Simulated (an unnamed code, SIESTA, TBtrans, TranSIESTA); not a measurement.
**4 layers of Li in Nb(100), on the host's in-plane sites (relaxed at zero bias, lead layers held): electron transport**

A study of how the conductance of 4 layers of Li in Nb(100), on the host's in-plane sites (relaxed at zero bias, lead layers held) changes with the level of theory. The current runs along the third cell vector; the first and last atoms are layers of the leads.

Program: SIESTA 5.4.2, the unnamed code, TranSIESTA 5.4.2 and TBtrans 5.4.2. Level of theory: PBE, numerical atomic orbitals (DZP), PseudoDojo norm-conserving files converted to PSML; other levels are named step by step, in the first sound run; inputs show where later runs differ. Results are calculated unless marked as measured.

## (1) The structure

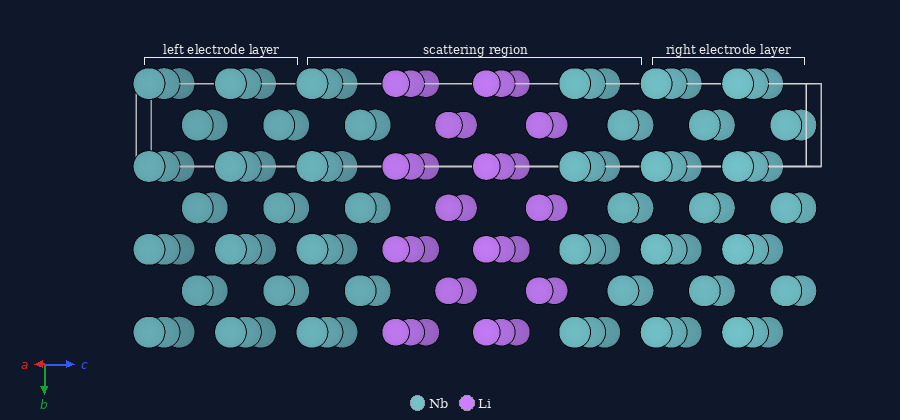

Start, viewed from the side, with the c axis across the page; niobium teal, lithium purple. 2×3×1 cells are drawn. Some periodic images of atoms are drawn too.

The cell holds 16 atoms: 12 Nb and 4 Li. Its edges and angles: a = 3.320 Å, b = 3.320 Å, c = 27.306 Å, α = 90.0°, β = 90.0°, γ = 90.0°. Regions: left electrode layer, 4 atoms (4 Nb); scattering region, 8 atoms (4 Nb and 4 Li); right electrode layer, 4 atoms (4 Nb). The structure's axis is c.

Structure file:

```cif
data_structure
_symmetry_space_group_name_H-M 'P 1'
_symmetry_Int_Tables_number 1
_cell_length_a 3.3200
_cell_length_b 3.3200
_cell_length_c 27.3063
_cell_angle_alpha 90.000
_cell_angle_beta 90.000
_cell_angle_gamma 90.000
_cell_volume 300.98
loop_
_atom_site_label
_atom_site_type_symbol
_atom_site_fract_x
_atom_site_fract_y
_atom_site_fract_z
_atom_site_occupancy
Nb1 Nb 0.00000 0.00000 0.03040 1
Nb2 Nb 0.50000 0.50000 0.09119 1
Nb3 Nb 0.00000 0.00000 0.15198 1
Nb4 Nb 0.50000 0.50000 0.21277 1
Nb5 Nb 0.00000 0.00000 0.27356 1
Nb6 Nb 0.50000 0.50000 0.33435 1
Li7 Li 0.00000 0.00000 0.39856 1
Li8 Li 0.50000 0.50000 0.46619 1
Li9 Li 0.00000 0.00000 0.53381 1
Li10 Li 0.50000 0.50000 0.60144 1
Nb11 Nb 0.00000 0.00000 0.66565 1
Nb12 Nb 0.50000 0.50000 0.72644 1
Nb13 Nb 0.00000 0.00000 0.78723 1
Nb14 Nb 0.50000 0.50000 0.84802 1
Nb15 Nb 0.00000 0.00000 0.90881 1
Nb16 Nb 0.50000 0.50000 0.96960 1
```

## (2) Relaxation with the leads held

Contact distances set the coupling to the leads, so they are relaxed before any transport step; the lead layers are held so that they stay copies of the electrode cell.

RELAX.fdf

```
SystemLabel RELAX
NumberOfAtoms 16
NumberOfSpecies 2
%block ChemicalSpeciesLabel
  1 41 Nb
  2 3 Li
%endblock ChemicalSpeciesLabel
LatticeConstant 1.0 Ang
%block LatticeVectors
  3.320000 0.000000 0.000000
  0.000000 3.320000 0.000000
  0.000000 0.000000 27.306338
%endblock LatticeVectors
AtomicCoordinatesFormat Ang
%block AtomicCoordinatesAndAtomicSpecies
  0.000000 0.000000 0.830000 1
  1.660000 1.660000 2.490000 1
  0.000000 0.000000 4.150000 1
  1.660000 1.660000 5.810000 1
  0.000000 0.000000 7.470000 1
  1.660000 1.660000 9.130000 1
  0.000000 0.000000 10.883292 2
  1.660000 1.660000 12.729877 2
  0.000000 0.000000 14.576461 2
  1.660000 1.660000 16.423045 2
  0.000000 0.000000 18.176338 1
  1.660000 1.660000 19.836338 1
  0.000000 0.000000 21.496338 1
  1.660000 1.660000 23.156338 1
  0.000000 0.000000 24.816338 1
  1.660000 1.660000 26.476338 1
%endblock AtomicCoordinatesAndAtomicSpecies
XC.Functional GGA
XC.Authors PBE
PAO.BasisSize DZP
PAO.EnergyShift 0.01 Ry
PAO.SplitNorm 0.15
Mesh.Cutoff 300 Ry
ElectronicTemperature 800 K
Spin non-polarized
MaxSCFIterations 100
SCF.MustConverge false
SCF.DM.Tolerance 0.0002
SCF.H.Tolerance 0.002 eV
SCF.Mixer.Method Pulay
SCF.Mixer.Weight 0.05
SCF.Mixer.History 10
WriteMullikenPop 1
PAO.Polarization.NonPerturbative true
%block kgrid.MonkhorstPack
  8 0 0 0.0
  0 8 0 0.0
  0 0 2 0.0
%endblock kgrid.MonkhorstPack
Diag.ParallelOverK true
MD.TypeOfRun Broyden
MD.Steps 40
MD.MaxForceTol 0.05 eV/Ang
MD.MaxDispl 0.15 Ang
Geometry.Must.Converge false
WriteForces true
WriteMDXmol true
%block Geometry.Constraints
  atom [1 -- 4]
  atom [13 -- 16]
%endblock Geometry.Constraints
```

Started as:

```
OMP_NUM_THREADS=1 mpirun -n 4 siesta RELAX.fdf > relax.out
```

The program printed:

```text
[set-up: chosen lines alone; mixer, timer, moment and ruler lines and repeats of a warning are left out throughout]
                           *  WELCOME TO SIESTA  *
reinit: Reading from file RELAX.fdf
reinit: System Label: RELAX
Semicore shell(s) with  8 electrons included in the valence for Nb
Semicore shell(s) with  2 electrons included in the valence for Li
%block PAO.Basis                 # Define Basis set
# WARNING: This information might be incomplete!
Nb                    5                    # Species label, number of l-shells
 n=4   0   1                         # n, l, Nzeta
   3.051
   1.000
 n=5   0   2                         # n, l, Nzeta
   7.969      5.996
   1.000      1.000
 n=4   1   1                         # n, l, Nzeta
   3.497
   1.000
 n=5   1   1                         # n, l, Nzeta
   7.969
   1.000
 n=4   2   2                         # n, l, Nzeta
   6.142      4.248
   1.000      1.000
Li                    3                    # Species label, number of l-shells
 n=1   0   1                         # n, l, Nzeta
   2.447
   1.000
 n=2   0   2                         # n, l, Nzeta
   8.986      6.783
   1.000      1.000
 n=2   1   1                         # n, l, Nzeta
   8.986
   1.000
%endblock PAO.Basis
siesta: System type = bulk
initatomlists: Number of atoms, orbitals, and projectors:     16   252   248
redata: Spin configuration                          = none
redata: Mesh Cutoff                                 =   300.0000 Ry
redata: Max. number of SCF Iter                     =      100
Total number of electrons:   168.000000
siesta: k-grid: Number of k-points = 77
  [ 1 -- 4 ]
  [ 13 -- 16 ]
                        Begin Broyden opt. move =      0
Attempting to read DM from file... Failed...
InitMesh: MESH = 36 x 36 x 288 = 373248
InitMesh: Mesh cutoff (required, used) =   300.000   307.440 Ry
[...]
iscf     Eharris(eV)        E_KS(eV)     FreeEng(eV)     dDmax    Ef(eV) dHmax(eV)
   scf:    1   -20109.558393   -20794.517421   -20794.819153  0.637018 -3.331711126.563860
   scf:    2    -6071.358255   -16695.867789   -16696.065680  1.400815 -4.139619457.027405
   scf:    3   -20844.847620   -21064.145548   -21064.369470  1.514380 -3.896749 30.044159
   scf:    4   -21088.499491   -21099.544648   -21099.805472  0.243101 -3.916640 11.754144
   scf:    5   -21097.550417   -21101.371826   -21101.652835  0.083283 -4.002898 13.541877
   scf:    6   -21062.003099   -21094.162588   -21094.415061  0.121596 -4.187125 24.131462
   scf:    7   -20528.975042   -20945.548667   -20945.913384  0.237810 -4.385281 87.987944
   scf:    8   -20417.262152   -20709.448687   -20709.795592  0.101358 -4.482673133.933151
   scf:    9   -21221.285063   -21094.987043   -21095.332225  0.245232 -4.525022 26.253974
   scf:   10   -20918.155675   -21024.065312   -21024.435697  0.105025 -4.727793 63.658823
   scf:   11   -21138.321013   -21095.816345   -21096.177482  0.094071 -4.698813 27.015567
   scf:   12   -21109.420310   -21103.581259   -21103.932701  0.018661 -4.709641 18.167561
[... 299 or more further cycles, with the geometry moves between them ...]
   scf:    5   -21110.621394   -21111.116051   -21111.417823  0.007816 -4.672125  4.181777
   scf:    6   -21111.431354   -21111.475922   -21111.782601  0.008808 -4.669061  0.436210
   scf:    7   -21111.480948   -21111.479136   -21111.785621  0.001100 -4.669127  0.242768
   scf:    8   -21111.458613   -21111.475475   -21111.780963  0.002588 -4.669723  0.602086
   scf:    9   -21111.483715   -21111.480605   -21111.786509  0.000688 -4.669886  0.272735
   scf:   10   -21111.481113   -21111.481982   -21111.788365  0.002389 -4.671127  0.070600
   scf:   11   -21111.482159   -21111.482159   -21111.788578  0.002169 -4.671988  0.035725
   scf:   12   -21111.482228   -21111.482248   -21111.788572  0.000213 -4.672165  0.044840
   scf:   13   -21111.482237   -21111.482248   -21111.788608  0.000092 -4.672295  0.022172
   scf:   14   -21111.482181   -21111.482221   -21111.788623  0.000088 -4.672362  0.002477
   scf:   15   -21111.482204   -21111.482213   -21111.788624  0.000098 -4.672453  0.002058
   scf:   16   -21111.482211   -21111.482212   -21111.788625  0.000022 -4.672470  0.001477
SCF Convergence by DM+H criterion
max |DM_out - DM_in|         :     0.0000223630
max |H_out - H_in|      (eV) :     0.0014772105
SCF cycle converged after 16 iterations
[...]
siesta: E_KS(eV) =           -21111.4822
[...]
Max    0.021488    constrained
[...]
outcoor: Relaxed atomic coordinates (Ang):
[...]
siesta: Final energy (eV):
siesta:  Band Struct. =   -4772.045441
siesta:       Kinetic =    6472.579332
siesta:       Hartree =   24752.591647
siesta:         Edftu =       0.000000
siesta:       Eso     =       0.000000
siesta:    Ext. field =       0.000000
siesta:         Exch. =   -4130.229880
siesta:         Corr. =    -307.942326
siesta:     Bulk bias =       0.000000
siesta:   Exch.-corr. =   -4438.172206
siesta:  Ion-electron =  -57300.225232
siesta:       Ion-ion =    9401.744246
siesta:       Ekinion =       0.000000
siesta: D3 dispersion =       0.000000
siesta:         Total =  -21111.482212
siesta:         Fermi =      -4.672470
siesta: Atomic forces (eV/Ang):
siesta:      1   -0.000000   -0.000000    0.045505
siesta:      2    0.000000    0.000000    0.211437
siesta:      3    0.000000    0.000000   -0.432335
siesta:      4   -0.000004   -0.000001    0.107257
siesta:      5    0.000006    0.000003   -0.021488
siesta:      6   -0.000005   -0.000003    0.004659
siesta:      7    0.000001    0.000002    0.007992
siesta:      8    0.000002    0.000001   -0.000399
siesta:      9   -0.000004   -0.000001    0.000538
siesta:     10    0.000002   -0.000000   -0.008115
siesta:     11    0.000000   -0.000000   -0.003109
siesta:     12   -0.000000    0.000002    0.018504
siesta:     13   -0.000001   -0.000002   -0.106488
siesta:     14    0.000001    0.000000    0.432805
siesta:     15    0.000000    0.000000   -0.211228
siesta:     16   -0.000000   -0.000000   -0.045635
siesta: ----------------------------------------
siesta:    Tot   -0.000001   -0.000000   -0.000098
[...]
WARNING: BASIS_ENTHALPY and BASIS_HARRIS_ENTHALPY files are deprecated. They will be removed in future releases.
[...]
Mulliken Atomic Populations:
Atom #   charge [q] valence [e]  Species
     1     0.000755   12.999245  Nb
     2     0.003968   12.996032  Nb
     3     0.003468   12.996532  Nb
     4    -0.016529   13.016529  Nb
     5    -0.040794   13.040794  Nb
     6     0.167064   12.832936  Nb
     7    -0.134694    3.134694  Li
     8     0.016750    2.983250  Li
     9     0.016771    2.983229  Li
    10    -0.134690    3.134690  Li
    11     0.167046   12.832954  Nb
    12    -0.040784   13.040784  Nb
    13    -0.016521   13.016521  Nb
    14     0.003457   12.996543  Nb
    15     0.003975   12.996025  Nb
    16     0.000757   12.999243  Nb
--------------------
 Total    -0.000000
[...]
Job completed
Job completed
```

Run time: 10 min. Hardware: 4 MPI ranks of Intel Xeon 6975P-C (Granite Rapids), shared host; peak memory 1.1 GiB.

The steps of the relaxation:

```csv
step,energy less that of the first step (eV)
1,0.0000
2,-0.0600
3,-0.2084
4,-0.1456
5,-0.2241
6,-0.0274
7,-0.1968
8,-0.2345
9,-0.2383
10,-0.2298
11,-0.2369
12,-0.2354
13,-0.2290
14,-0.2337
```

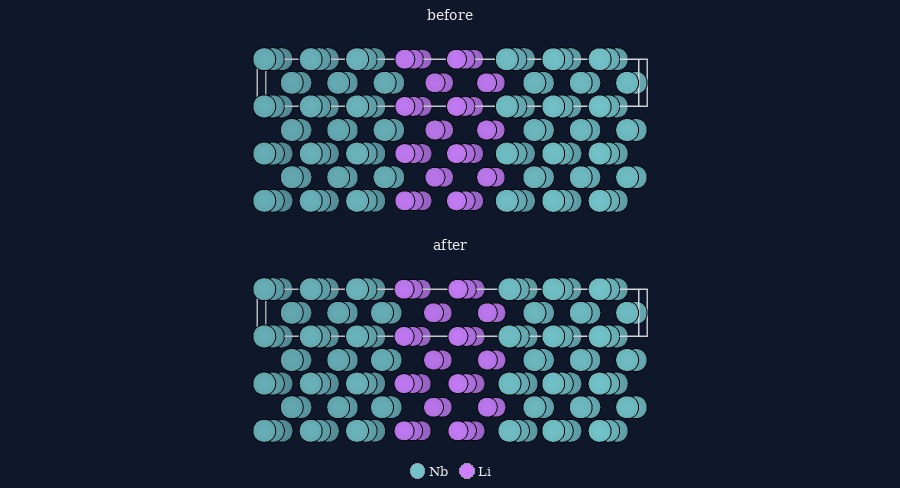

The structure before and after the relaxation, drawn at the same scale.

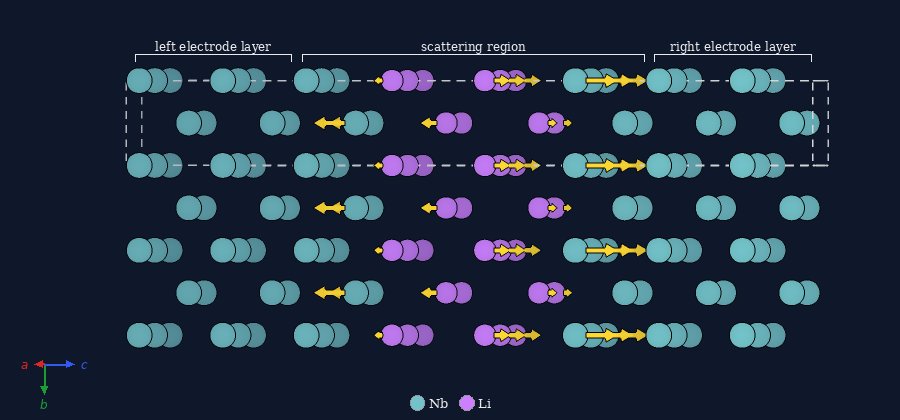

Displacements in the relaxation, exaggerated; the longest in the cell stands for 0.19 Å. 2×3×1 cells are drawn. Some periodic images of atoms are drawn too.

The atoms that moved most (Å):

```
atom     dx     dy      dz  length
 Nb6  0.000  0.000  -0.188   0.188
Nb11  0.000  0.000   0.188   0.188
 Li8  0.000  0.000  -0.101   0.101
 Li9  0.000  0.000   0.101   0.101
 Li7  0.000  0.000  -0.054   0.054
Li10  0.000  0.000   0.054   0.054
Nb12  0.000  0.000   0.007   0.007
 Nb5  0.000  0.000  -0.007   0.007
```

Numbers from this step:

```
free energy                            : -21111.7886 eV
Fermi energy                           : -4.672 eV
orbitals                               : 252
largest force component on a free atom : 0.02149 eV/Å
geometry steps                         : 15
```

The path lists 14 of the run's 15 geometries; the energy of the last one is missing from the table. From the first geometry to the last the energy changes by -0.243 eV.

(Part 1 of 5 ends here.)

[Logs are printed without paths, hosts, clocks, repeated set-up lines and the standing remarks that a program may print on its own settings, such as how far it seeks lower states.]

[Hosts, paths, dates, database ids (printed as entryN), source tags and the programs' standing remarks are cut or masked in the printed files.]

[The hand estimate by Mott's formula is printed only where it lies within 25 % of the full integral.]
